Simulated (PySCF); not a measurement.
## Run report: C$_{5}$H$_{9}$Cl$_{2}$ (charge +1), NMR shielding calculation

System: C$_{5}$H$_{9}$Cl$_{2}$, charge +1, SMILES C[C+](C)CC(Cl)Cl.
Method: GIAO PBE0/pcSseg-1 NMR shielding, non-relativistic, gas phase (PySCF 2.14.0).

The geometry comes from this level: GFN2-xTB. Figures and captions count atoms from 1; the log counts them from 0 in places.

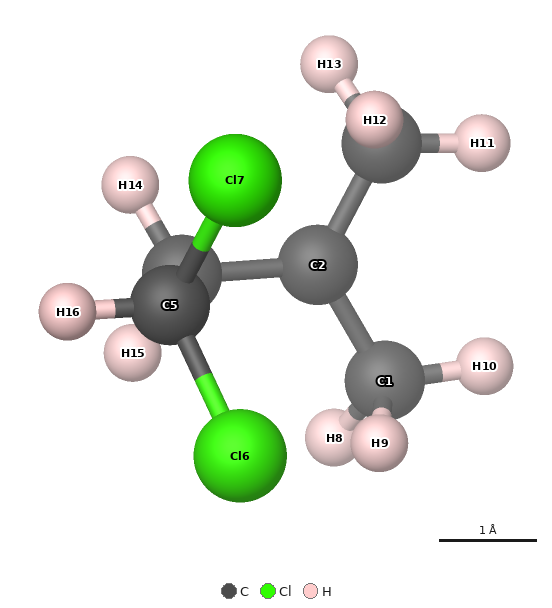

**Figure 1.** The structure as given in the input (ball-and-stick view, seen at a tilt; atoms are numbered from 1 in the order of the input). Bond lengths as drawn: C–C 1.44 to 1.56 Å, C–Cl 1.78 Å and C–H 1.09 to 1.11 Å.

## Input file
```
{"job": {"kind": "nmr", "xc": "PBE0", "basis": "pcSseg-1", "pop": false}, "charge": 1, "multiplicity": 1}
C     -1.049260     1.369448     0.258019
C     -0.658944     0.035196    -0.103569
C     -1.216506    -1.132097     0.520967
C      0.495877    -0.136995    -1.002965
C      1.838929    -0.146671    -0.206986
Cl     2.130533     1.390638     0.644031
Cl     1.939283    -1.510943     0.933833
H     -1.194794     2.017474    -0.608726
H     -0.157483     1.816715     0.742164
H     -1.905710     1.420867     0.923461
H     -2.059238    -0.930541     1.175223
H     -0.386230    -1.592505     1.093049
H     -1.465475    -1.914359    -0.198800
H      0.453872    -1.087490    -1.536348
H      0.575757     0.682139    -1.718570
H      2.651791    -0.271932    -0.926194
```

The first line tells a small driver script what to run in PySCF; the rest is the geometry in Å.

Hardware: 1 CPU thread, shared host.

Launch command:
```bash
OMP_NUM_THREADS=1 python <driver script> task.json out
```

## What the program printed
```
coarse grid: 14264 points
cycle   1  E = -1115.3077644864  dE =  1.082e+00  |g| = 5.514e-01  |ddm| = 3.482e+00
cycle   2  E = -1115.1971415930  dE =  1.106e-01  |g| = 8.969e-01  |ddm| = 1.398e+00
cycle   3  E = -1115.3868218251  dE = -1.897e-01  |g| = 6.939e-02  |ddm| = 8.102e-01
cycle   4  E = -1115.3877225774  dE = -9.008e-04  |g| = 3.391e-02  |ddm| = 7.857e-02
cycle   5  E = -1115.3879912759  dE = -2.687e-04  |g| = 7.763e-03  |ddm| = 3.256e-02
cycle   6  E = -1115.3880056775  dE = -1.440e-05  |g| = 2.411e-03  |ddm| = 9.230e-03
cycle   7  E = -1115.3880070992  dE = -1.422e-06  |g| = 6.287e-04  |ddm| = 3.061e-03
final grid: 127880 points
cycle   8  E = -1115.4276667403  dE = -4.527e-05  |g| = 7.906e-03  |ddm| = 2.744e-02
cycle   9  E = -1115.4276612479  dE =  5.492e-06  |g| = 8.805e-03  |ddm| = 1.344e-02
cycle  10  E = -1115.4276806015  dE = -1.935e-05  |g| = 1.777e-03  |ddm| = 8.826e-03
cycle  11  E = -1115.4276812779  dE = -6.764e-07  |g| = 3.479e-04  |ddm| = 1.959e-03
cycle  12  E = -1115.4276813059  dE = -2.801e-08  |g| = 8.124e-05  |ddm| = 3.222e-04
cycle  13  E = -1115.4276813074  dE = -1.512e-09  |g| = 3.503e-05  |ddm| = 1.102e-04
cycle  14  E = -1115.4276813077  dE = -2.940e-10  |g| = 5.026e-06  |ddm| = 3.127e-05
```

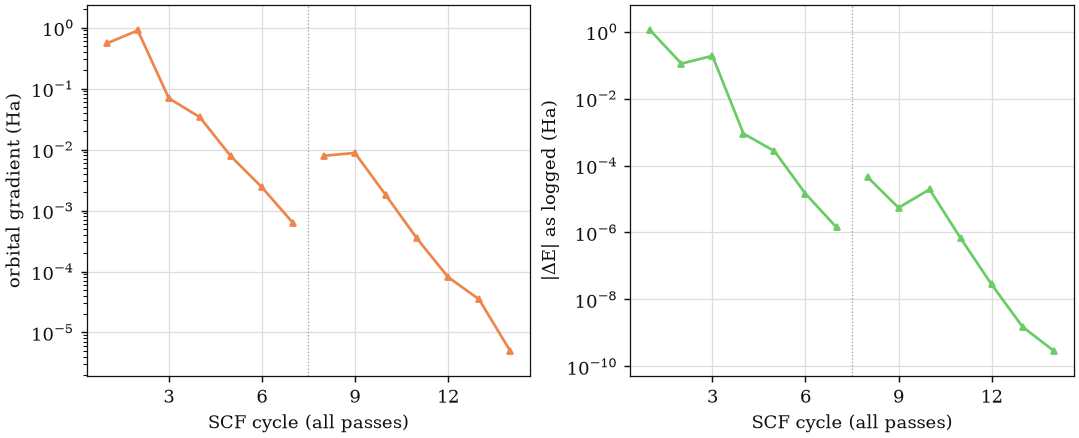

**Figure 2.** Convergence of the self-consistent field: orbital gradient and size of the energy change against the SCF cycle. The dotted line marks the change from a coarse to the final integration grid. The first 7 cycles use a coarse grid, the final grid takes over at cycle 8, and the field converges after 14 cycles in all.

```
converged SCF energy = -1115.4276813077

GIAO shielding tensors (ppm)
atom      isotropic    diamagn.    paramagn.     s11        s22        s33       span
  0 C      126.693     250.639    -123.946     80.306    145.201    154.573     74.267
  1 C     -136.316     263.721    -400.037   -317.088   -252.623    160.762    477.850
  2 C      126.962     250.628    -123.666     80.662    145.444    154.781     74.119
  3 C      120.526     251.925    -131.399     94.120    117.112    150.347     56.226
  4 C      102.376     246.783    -144.407     59.041    114.343    133.744     74.703
  5 Cl     626.722    1146.179    -519.457    328.326    647.655    904.183    575.857
  6 Cl     627.007    1146.162    -519.155    326.807    647.873    906.340    579.534
  7 H       27.444      27.380       0.064     23.195     25.840     33.296     10.102
  8 H       26.396      26.999      -0.602     22.402     24.475     32.312      9.911
  9 H       27.192      28.418      -1.226     23.697     26.534     31.346      7.649
 10 H       27.210      28.426      -1.216     23.705     26.553     31.372      7.668
 11 H       26.399      27.013      -0.613     22.379     24.518     32.300      9.920
 12 H       27.467      27.369       0.098     23.206     25.854     33.341     10.136
 13 H       27.723      30.500      -2.777     24.180     25.708     33.281      9.101
 14 H       27.728      30.518      -2.790     24.168     25.730     33.285      9.118
 15 H       24.550      27.196      -2.646     20.397     23.633     29.620      9.224
```

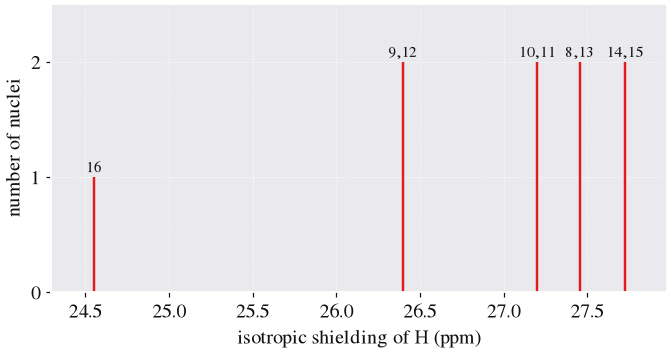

**Figure 3.** Isotropic shieldings of the hydrogen nuclei in this fixed geometry, labelled by atom number; shielding grows to the right, so chemical shift grows to the left. The least shielded is H16 (24.6 ppm), the most shielded H15 (27.7 ppm).

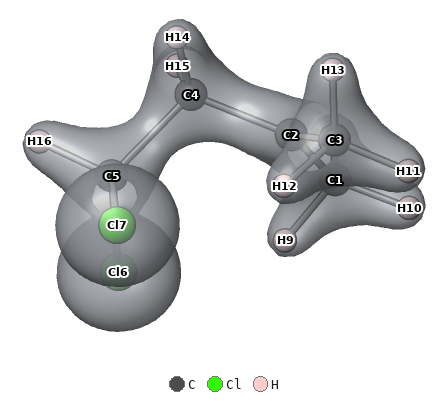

**Figure 4.** Isosurface of the total electron density at 1 e/Å³ (grey), seen from the side. At this value the surface is in one piece. On the grid the lowest density along these lines, outside the cores, is 1.9 e/Å³ (C–C, 1.44 Å), 1.3 e/Å³ (C–Cl, 1.78 Å), 1.9 e/Å³ (C–H, 1.09 Å) and 1.5 e/Å³ (C–C, 1.56 Å).

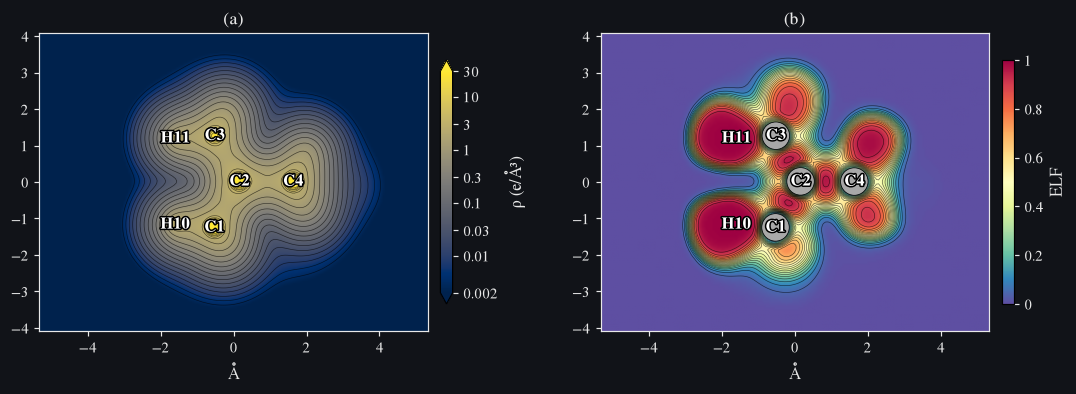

**Figure 5.** (a) total electron density; (b) ELF on the plane of atoms C2, C1 and H10. Grey discs, where drawn, cover atomic cores. C–C (1.44 Å): ρ is about 2 e/Å³ halfway; the ELF peaks at about 0.95 between the atoms, as expected for localised, shared-pair bonding.

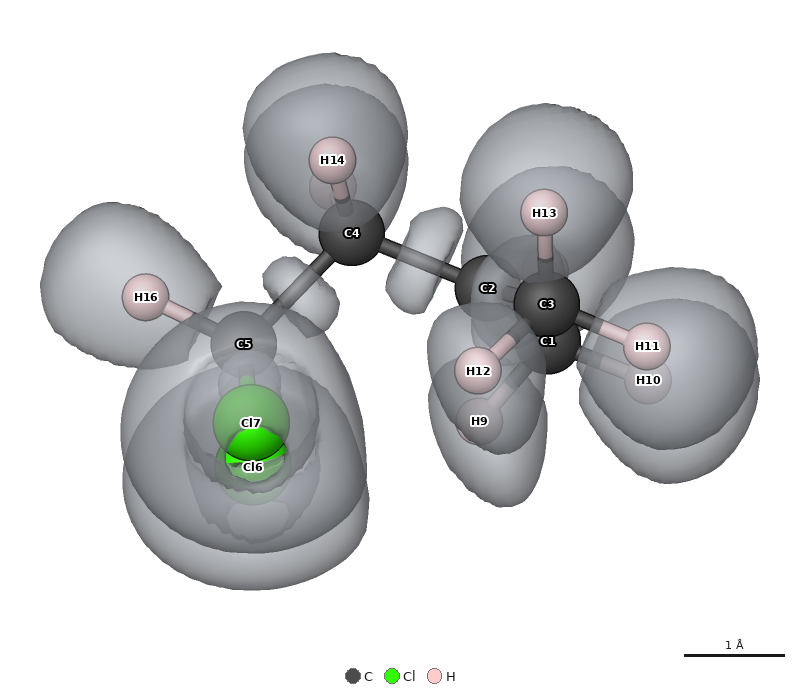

**Figure 6.** Isosurface of the electron localisation function at 0.8 (grey), seen from the side. Only the valence region is drawn (cores and ρ < 0.01 e/Å³ removed). Values along some short contacts: C–C (1.44 Å): the ELF peaks at about 0.95 between the atoms (a covalent bond).

## Key numbers

| quantity | value |
| --- | --- |
| outcome | converged |
| total energy | −1115.427681 hartree |
| HOMO | −13.24 eV |
| LUMO | −8.59 eV |
| isotropic shielding, C | −136.3 to 127.0 ppm |
| isotropic shielding, Cl | 626.7 to 627.0 ppm |
| isotropic shielding, H | 24.6 to 27.7 ppm |
| wall time | 30 s |
| peak memory | 0.82 GiB |

Settings noted for this run: PBE0/pcSseg-1.

Hardware: one thread of Arm Neoverse V1. The machine was shared with other jobs.
